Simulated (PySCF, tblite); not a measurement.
# C₆H₈Br radical: geometry, infrared bands and EPR parameters

Wanted: the infrared bands and EPR parameters of C₆H₈Br radical (`Br[C@@H]1C[C@@H]2CC[C]21`), by calculation.

The runs use tblite 0.8.0 and PySCF 2.14.0, with density-fitted response routines of our own; the level of theory stands in each step. All values are computed, except where a source is named. Atoms count from 0, in the outputs and in this text.

**1. Starting geometry**

15 atoms, charge 0, multiplicity 2; geometry from: force field or distance geometry start.

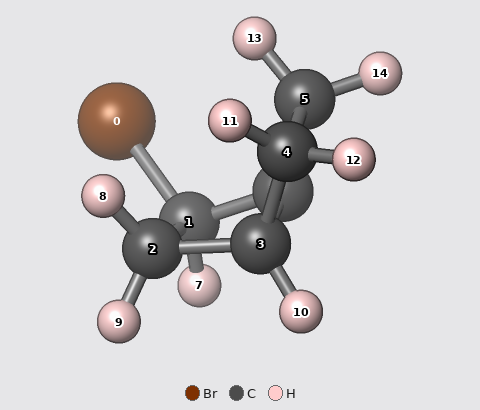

The starting geometry (bromine brown, carbon dark grey, hydrogen pink), atoms numbered.

**2. Optimising the geometry with GFN2-xTB**

The job: settings as JSON, then the geometry in Å.

```
{"job": {"kind": "relax", "xc": "GFN2-xTB", "basis": "xTB"}, "charge": 0, "multiplicity": 2}
Br    -2.468300     0.706800     1.413900
C     -1.581700    -0.046000    -0.115700
C     -0.646800    -1.253200     0.165900
C      0.382900    -0.553600    -0.731900
C      1.527800     0.110000     0.028800
C      0.642600     1.348900     0.189700
C     -0.397100     0.689200    -0.602800
H     -2.281700    -0.225500    -0.917600
H     -0.350000    -1.407900     1.207000
H     -1.033500    -2.203500    -0.223600
H      0.529400    -0.906600    -1.749700
H      1.836100    -0.375400     0.954900
H      2.415800     0.282600    -0.582500
H      0.387400     1.579300     1.224900
H      1.032600     2.263000    -0.283100
```

Command:

```bash
$ OMP_NUM_THREADS=1 python probes_run.py task.json out
```

The driver reads the jobs from task.json and runs them one after another.

The program printed:

```text
step      E/eV     max force
  0    -568.34502    1.673
  1    -568.44669    0.849
  2    -568.48905    0.735
  3    -568.55427    0.600
  4    -568.58070    0.424
  5    -568.59817    0.271
  6    -568.60657    0.227
  7    -568.61467    0.351
  8    -568.62122    0.327
  9    -568.62546    0.189
 10    -568.62796    0.166
 11    -568.63006    0.147
 12    -568.63214    0.165
 13    -568.63425    0.140
 14    -568.63636    0.127
 15    -568.63854    0.142
 16    -568.64074    0.155
 17    -568.64275    0.128
 18    -568.64437    0.094
 19    -568.64573    0.101
 20    -568.64700    0.107
 21    -568.64817    0.085
 22    -568.64918    0.081
 23    -568.65008    0.081
 24    -568.65091    0.087
 25    -568.65171    0.095
 26    -568.65256    0.076
 27    -568.65347    0.085
 28    -568.65435    0.087
 29    -568.65512    0.067
 30    -568.65583    0.074
 31    -568.65658    0.073
 32    -568.65738    0.084
 33    -568.65818    0.073
 34    -568.65895    0.076
 35    -568.65985    0.087
 36    -568.66117    0.098
 37    -568.66301    0.134
 38    -568.66496    0.125
 39    -568.66671    0.115
 40    -568.66820    0.098
 41    -568.66958    0.097
 42    -568.67133    0.130
 43    -568.67303    0.108
 44    -568.67426    0.082
 45    -568.67509    0.077
 46    -568.67577    0.071
 47    -568.67618    0.071
 48    -568.67657    0.046
 49    -568.67676    0.034
 50    -568.67690    0.024
 51    -568.67697    0.019
 52    -568.67705    0.020
 53    -568.67711    0.019
 54    -568.67717    0.019
 55    -568.67722    0.017
 56    -568.67726    0.012
 57    -568.67728    0.010
 58    -568.67729    0.010
 59    -568.67731    0.012
 60    -568.67733    0.012
 61    -568.67735    0.012
 62    -568.67736    0.008
```

Step by step: (not every step is listed)

```
step  energy from step 0 (eV)  largest force (eV/Å)
   0                   0.0000                1.6731
   1                  -0.1017                0.8488
   2                  -0.1440                0.7351
   3                  -0.2092                0.6000
   4                  -0.2357                0.4242
   5                  -0.2532                0.2711
   6                  -0.2616                0.2269
   7                  -0.2697                0.3513
   8                  -0.2762                0.3268
  12                  -0.2871                0.1651
  16                  -0.2957                0.1547
  20                  -0.3020                0.1074
  24                  -0.3059                0.0873
  28                  -0.3093                0.0869
  32                  -0.3124                0.0839
  36                  -0.3161                0.0978
  40                  -0.3232                0.0984
  44                  -0.3292                0.0825
  48                  -0.3315                0.0456
  52                  -0.3320                0.0205
  56                  -0.3322                0.0116
  57                  -0.3323                0.0105
  58                  -0.3323                0.0102
  59                  -0.3323                0.0122
  60                  -0.3323                0.0122
  61                  -0.3323                0.0116
  62                  -0.3323                0.0083
```

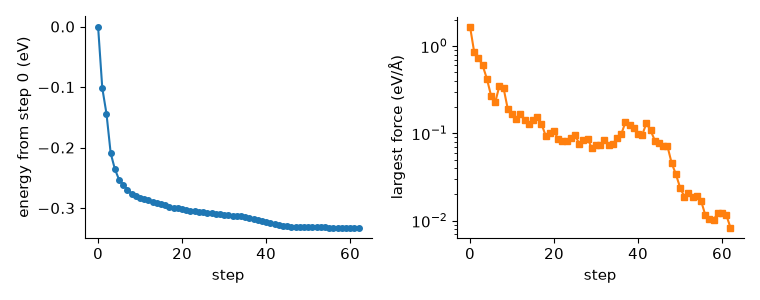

Energy and force, step by step.

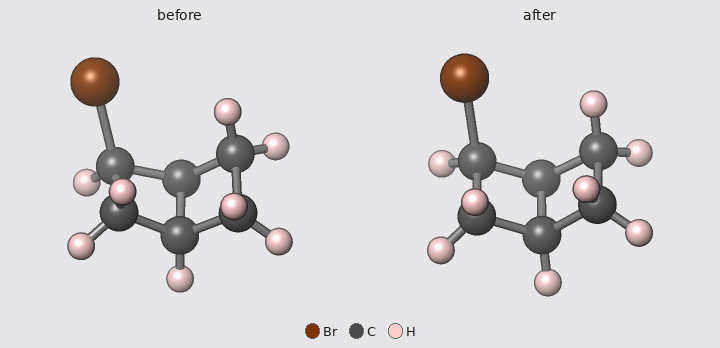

Before and after, at one scale.

Distances of close pairs at the start and the end, largest changes first:

```
  bond  before (Å)  after (Å)  change (Å)
Br0–C1       1.922      1.991      +0.070
 C3–C6       1.473      1.525      +0.052
 C5–C6       1.464      1.501      +0.036
 C4–C5       1.531      1.549      +0.018
 C3–C4       1.526      1.541      +0.015
 C1–C6       1.477      1.490      +0.014
C5–H14       1.101      1.089      -0.012
 C1–C2       1.553      1.542      -0.010
```

The end geometry stands in the next job.

**3. Vibrational analysis with GFN2-xTB**

The job: settings as JSON, then the geometry in Å.

```
{"job": {"kind": "ir", "xc": "GFN2-xTB", "basis": "xTB"}, "charge": 0, "multiplicity": 2}
Br    -2.130894     0.599798     1.764131
C     -1.539431    -0.049448    -0.023066
C     -0.685117    -1.333445    -0.008472
C      0.446031    -0.592653    -0.742748
C      1.470618     0.155575     0.132620
C      0.625158     1.451867     0.063871
C     -0.411721     0.666400    -0.684190
H     -2.461682    -0.119509    -0.597318
H     -0.416760    -1.668132     0.991125
H     -1.121310    -2.160430    -0.566038
H      0.813664    -1.044138    -1.657604
H      1.552194    -0.248624     1.139085
H      2.459513     0.237920    -0.311677
H      0.299569     1.881678     1.011535
H      1.095752     2.231130    -0.533165
```

The program printed:

```text
mode    cm-1     km/mol
  1      59.6      0.63
  2     171.5      2.76
  3     253.5      1.48
  4     333.1      1.56
  5     369.4      3.61
  6     515.8      2.34
  7     629.2     10.26
  8     724.7      3.08
  9     777.3      9.50
 10     860.7      1.21
 11     889.9     25.98
 12     921.6      4.68
 13     969.9      0.19
 14    1003.2      8.61
 15    1021.9      2.59
 16    1047.3      1.61
 17    1064.1      0.26
 18    1083.3      0.74
 19    1111.6      2.17
 20    1132.1      7.04
 21    1149.3     15.97
 22    1163.0     14.06
 23    1176.5     32.74
 24    1209.6      2.24
 25    1212.9      6.28
 26    1246.7      7.89
 27    1251.7      0.81
 28    1277.3      6.04
 29    1440.2      3.16
 30    1449.2      6.56
 31    1461.2      3.52
 32    2970.3      7.26
 33    2977.9     24.35
 34    3000.0     10.93
 35    3001.2     24.00
 36    3011.7     10.01
 37    3014.2     33.09
 38    3014.5     22.45
 39    3029.1     79.37
```

Hardware: 1 thread of Arm Neoverse V1, shared host.

The strongest bands and the atoms that carry them (share of the mass-weighted mode):

```
cm⁻¹  km/mol                                atoms
 890    26.0  C1 24 %, H10 12 %, C5 11 %, C2 11 %
1149    16.0           H7 47 %, C1 16 %, H11 12 %
1176    32.7                     H7 43 %, H8 15 %
2978    24.4                   H13 75 %, H14 13 %
3001    24.0                              H9 84 %
3014    33.1          H12 60 %, H8 13 %, H10 12 %
3014    22.4                    H8 66 %, H12 18 %
3029    79.4                             H10 75 %
```

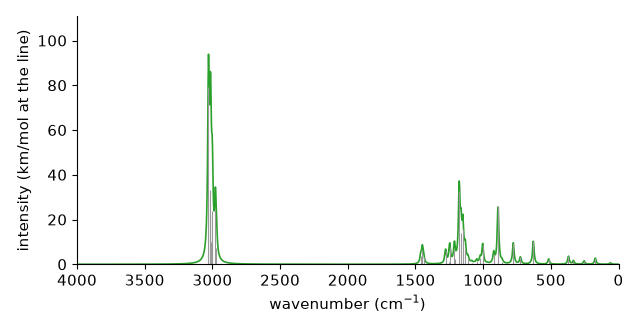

The infrared spectrum from these modes, unscaled. Lines are broadened to a width of 14 cm⁻¹ (Lorentzian).

**4. g tensor and hyperfine couplings: B3LYP/def2-TZVP-core+pcH-1**

Same as in step 3 but for these lines:

```diff
@@ -1,2 +1,2 @@
-{"job": {"kind": "ir", "xc": "GFN2-xTB", "basis": "xTB"}, "charge": 0, "multiplicity": 2}
+{"job": {"kind": "epr", "basis": "pcH-1"}, "charge": 0, "multiplicity": 2}
 Br    -2.130894     0.599798     1.764131
```

With the program's defaults for keys left out, this is: UKS B3LYP, def2-TZVP-core on Br, pcH-1 on C H, non-relativistic, mean-field spin-orbit, GIAO.

The program printed:

```text
UKS, coarse grid
  cycle   1  E = -2807.48368380  |g| = 1.57e+00
  cycle   2  E = -2807.48779992  |g| = 5.69e-01
  cycle   3  E = -2807.50865022  |g| = 3.36e-01
  cycle   4  E = -2807.54491703  |g| = 6.48e-02
  cycle   5  E = -2807.54701153  |g| = 1.36e-02
  cycle   6  E = -2807.54709271  |g| = 6.27e-03
  cycle   7  E = -2807.54711273  |g| = 1.73e-03
  cycle   8  E = -2807.54711291  |g| = 8.21e-04
UKS, final grid
  cycle   1  E = -2807.54713334  |g| = 1.03e-03
  cycle   2  E = -2807.54713274  |g| = 1.59e-03
  cycle   3  E = -2807.54713383  |g| = 1.46e-04
  cycle   4  E = -2807.54713385  |g| = 5.95e-05
  cycle   5  E = -2807.54713385  |g| = 2.19e-05
E = -2807.54713385 Eh   <S^2> = 0.7534 (exact 0.7500)
g shifts (ppm)      1          2          3
  rmc          -164       -164       -164
  gc             26         21         22
  oz_so        -243       3565       6616
  total        -381       3422       6474
hyperfine (MHz)  atom isotope    a_iso     a_fc   dipolar eigenvalues
    0  79Br      23.34      19.98    -26.74    -24.01     50.74
    1   13C      -3.65      -3.61     -5.74      0.35      5.39
    2   13C      50.95      50.90     -4.32     -3.40      7.72
    3   13C      -9.43      -9.47     -8.48     -5.85     14.32
    4   13C      59.80      59.79     -4.96     -3.81      8.76
    5   13C     -15.28     -15.28     -5.04     -1.74      6.78
    6   13C     226.82     226.76    -72.60    -71.16    143.76
    7    1H      66.94      66.96     -6.32     -3.80     10.12
    8    1H       3.16       3.17     -3.27     -1.92      5.19
    9    1H      11.62      11.61     -3.37     -1.65      5.02
   10    1H      31.82      31.81     -5.45     -5.11     10.57
   11    1H      11.03      11.03     -3.62     -1.70      5.32
   12    1H      12.61      12.61     -3.54     -1.61      5.15
   13    1H      16.44      16.42     -4.92     -2.57      7.50
   14    1H      71.74      71.74     -5.66     -4.98     10.64
```

It took 4.2 min on 1 thread of Arm Neoverse V1, shared host; peak memory 1.3 GiB.

Principal g values 2.00194, 2.00574, 2.00879; g(iso) = 2.00549, against 2.00232 for a free electron.

Hyperfine couplings, nucleus by nucleus at this fixed geometry (no averaging over rotations):

```
nuclei  isotope  a(iso) (MHz)  a(iso) (G, at g = 2.0023)  largest dipolar term (MHz)
    C6      13C         226.8                       80.9                       143.8
   H14       1H          71.7                       25.6                        10.6
    H7       1H          66.9                       23.9                        10.1
    C4      13C          59.8                       21.3                         8.8
    C2      13C          51.0                       18.2                         7.7
   H10       1H          31.8                       11.4                        10.6
   Br0     79Br          23.3                        8.3                        50.7
   H13       1H          16.4                        5.9                         7.5
    C5      13C         -15.3                       -5.5                         6.8
   H12       1H          12.6                        4.5                         5.2
    H9       1H          11.6                        4.1                         5.0
   H11       1H          11.0                        3.9                         5.3
    C3      13C          -9.4                       -3.4                        14.3
    C1      13C          -3.7                       -1.3                        -5.7
```

Mulliken spin populations:

Br0 0.03; C1 -0.04; C2 0.04; C3 -0.01; C4 0.04; C5 -0.04; C6 0.88; H7 0.03; H8 0.00; H9 0.01; H10 0.01; H11 0.01; H12 0.01; H13 0.01; H14 0.03

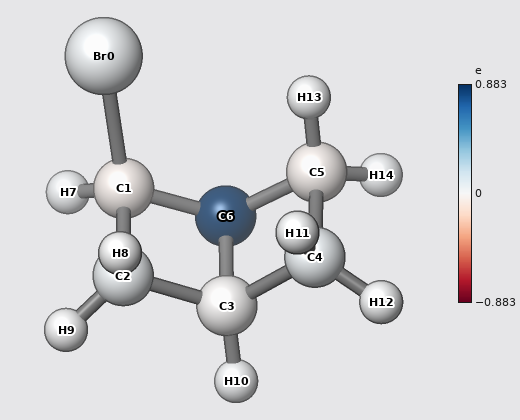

Mulliken spin populations, as colours on the atoms.

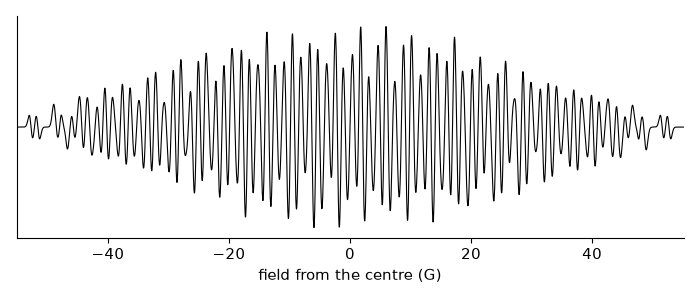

First-order isotropic spectrum (first derivative, main isotopes with spin only, couplings over 0.8 MHz, Gaussian width 0.3 G; couplings of the frozen geometry, rotation of groups not averaged beyond the rows shown).

Orbitals, density, ELF and potential are computed afterwards from the orbital file.

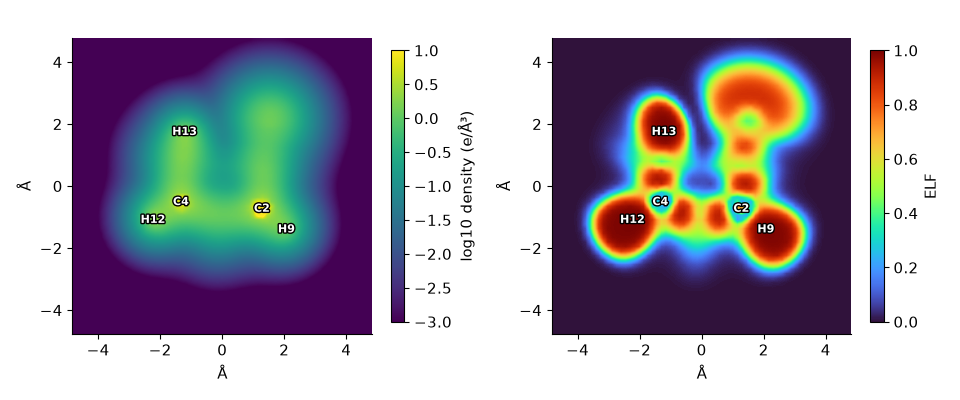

Density (left) and ELF (right) in a plane through or near 5 of the atoms.

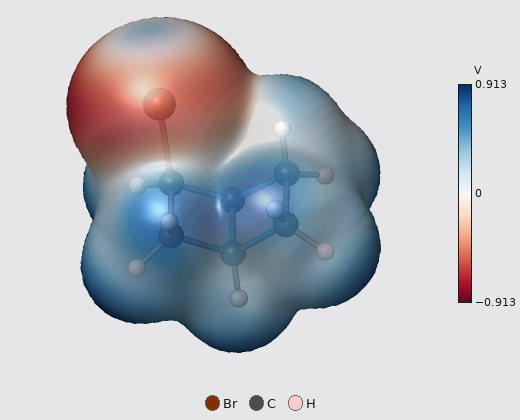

Electrostatic potential on the surface of density 0.002 e/bohr³; red is low, blue high. It runs from -0.73 V near Br0 to 0.91 V near H7.

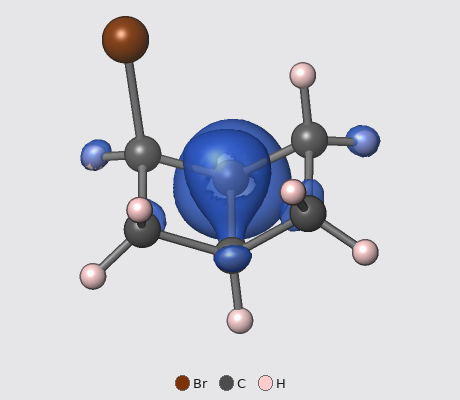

Spin density at ±0.04 e/Å³ (alpha excess blue, beta excess red).

**5. What came out**

```
                                                                  quantity                 value
                                 strongest single infrared mode (GFN2-xTB)  3029 cm⁻¹, 79 km/mol
                                              zero-point energy (GFN2-xTB)         75.8 kcal/mol
                                                            g(iso) (B3LYP)               2.00549
                                                                      ⟨S²⟩    0.753 (exact 0.75)
                                                            largest a(iso)  13C on C6, 226.8 MHz
potential on the surface of density 0.002 e/bohr³, 1st and 99th percentile    -0.73 V and 0.91 V
```

**Reading.** The optimisation took 62 steps and gained 0.332 eV; among the close pairs (by a distance rule), Br0–C1 changed most, from 1.922 to 1.991 Å. All 39 modes are real, so the xTB geometry is a minimum. The strongest single mode, at 3029 cm⁻¹, moves mainly H10. GFN2-xTB is a fitted tight-binding method: band positions and strengths are rough. Its intensities can rank the bands wrongly. C6 carries the largest spin population, 0.88 e. The isotropic g lies 3.2 ppt above the free-electron value. The hyperfine terms hold no scalar relativity, which the heavier nuclei need. The conformer search found further structures of the same energy, which may be mirror or relabelled copies of this one.
